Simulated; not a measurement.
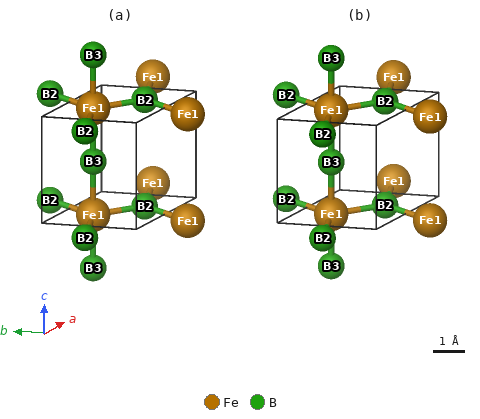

The structure of a crystal of FeB$_{2}$ (a generated structure, set up in P-6m2) (coarse preliminary run) before (left) and after (right) a relaxation, at one scale.

A ball-and-stick model of the cell of the calculation, seen from a free direction.

All numbers below come from an electronic-structure code, DFT PBE, scalar-relativistic, plane waves, PAW.

Input
```yaml
crystal:
  lattice:
    - [3.13696809, 0.0, 0.0]
    - [-1.56848404, 2.71669405, 0.0]
    - [0.0, 0.0, 3.85688643]
  atoms:
    - { symbol: Fe, position: [0.33333333, 0.66666667, 0.0], spin: 4.0 }
    - { symbol: B, position: [0.66666667, 0.33333333, 0.0] }
    - { symbol: B, position: [0.33333333, 0.66666667, 0.5] }
basis:
  ecutwfc: 420
kpoints:
  mp_grid: { grid: [6, 6, 4] }
hamiltonian:
  xc: pbe
scf:
  occupations: { method: gaussian, width: 0.1 }
  lower_state_search: "off"
output:
  forces: true
  stress: true
  eigenvalues: true
  populations: true
magnetization:
  spin_polarized: true
relax:
  adjacent_minimum: "off"
  f_tol: 0.04
  max_steps: 70
  cell: { stress_tol: 0.4 }
```

Launched with:
```bash
dft run input.yaml --threads 1 --pin off --max-ram 2560MiB --backend cpu --events-out ev --progress --plain --runs-dir out
```

Question: Describe what moved and what it gained.

Answer: No atom moves by more than 0.005 Å relative to the cell. Cell: a = b 3.137 → 3.282 Å (+4.6 %), c 3.857 → 3.760 Å (−2.5 %). Volume +6.7 %. Near-neighbour distances that change, for instance: Fe1–B2 1.811 → 1.895 Å, Fe1–B3 1.928 → 1.880 Å. The space group stays P-6m2 (No. 187). The energy falls by 75.8 meV per atom in 4 accepted moves (6 points after the start). All forces vanish by symmetry, so only the cell relaxes. The pressure goes from 9.54 to 0.02 GPa. At 2 points the geometry stayed and the basis and grid were re-selected for the new cell (energy shift of 1.7 meV per atom at most each time). The program noted that the starting moments weren't kept.

Limits of the set-up: the k-point mesh is coarse for a cell with partly filled bands.

Run time: the PBE cell relaxation behind this (3 atoms in its input) took 27 s of wall time on one thread of Arm Neoverse V2, with a peak memory of 0.3 GiB. The host was shared, and the program was a development build.
